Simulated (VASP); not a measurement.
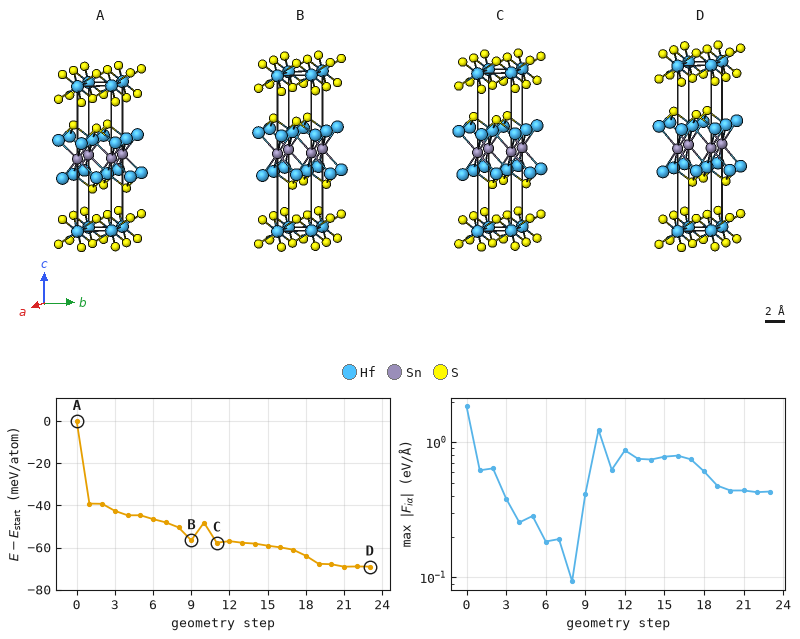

Frames of a relaxation of solid Hf3SnS4 (a generated structure, set up in P-3m1), marked on the history of the run. The picture is a ball-and-stick view of the cell of the calculation, seen slightly off an axis.

The run lets cell and atoms move.

Method: Kohn-Sham DFT of a periodic cell, PBE, VASP PAW PBE potentials, recommended (VASP 6.6.1).

Input file:
```
SYSTEM = Hf3SnS4
PREC = Normal ; ENCUT = 520
EDIFF = 1E-4 ; ISMEAR = 0
SIGMA = 0.15 ; LREAL = .False.
LASPH = .True. ; NELM = 60
ALGO = Fast ; ISIF = 3
LWAVE = .False. ; LCHARG = .False.
GGA = PE ; IBRION = 2
NSW = 24 ; EDIFFG = -0.08
```

Launched with:
```bash
cat potpaw_PBE.64/Hf_pv/POTCAR potpaw_PBE.64/Sn_d/POTCAR potpaw_PBE.64/S/POTCAR > POTCAR
mpirun -np 1 vasp_std > vasp.out
```

> Describe the path.

The relaxation stopped without meeting its thresholds, so the last structure isn't shown to be converged. After 23 geometry steps the energy has fallen by 69.0 meV per atom. Largest force component: 1.8 eV/Å at the start, 0.43 eV/Å at the end. The pressure goes from 2.84 to −0.83 GPa. The largest moves relative to the cell, 0.19 Å, are those of S atoms. By element the largest moves are S 0.19 Å, Hf 0.13 Å. Sn stays in place. The volume changes by +10.6 %, with a = b 3.650 → 3.593 Å (−1.6 %), c 15.400 → 17.570 Å (+14.1 %). Near-neighbour distances that change, for instance: Hf–Sn 2.834 → 3.090 Å, Hf–S 2.565 → 2.518 Å, Hf–S 2.557 → 2.537 Å. Bond angles that change, for instance: Hf–Sn–Hf 99.8° → 108.9°, Sn–Hf–Sn 80.2° → 71.1°, Hf–Sn–Hf 80.2° → 71.1°. The space group stays P-3m1 (No. 164). The volume changes by over a tenth within one run on a fixed set of plane waves, so the end point should be relaxed again from the new cell. It ran on 1 thread of Intel(R) Xeon(R) Platinum 8488C (Sapphire Rapids), with other jobs on the host. From step 0 to 9: S atoms move most (0.15 Å), volume +7.0 %, energy −56.6 meV per atom. From step 9 to 11: S atoms move most (0.02 Å), energy −1.1 meV per atom. From step 11 to 23: S atoms move most (0.02 Å), volume +3.3 %, energy −11.3 meV per atom.

Limits of the set-up: layers or molecules are held without a dispersion correction, so their spacing is unreliable.

Time and hardware: the PBE cell relaxation behind this (8 atoms in its input) lasted 6.1 min of wall time on one MPI rank of Intel Xeon Platinum 8488C (Sapphire Rapids). The machine was shared with other jobs.
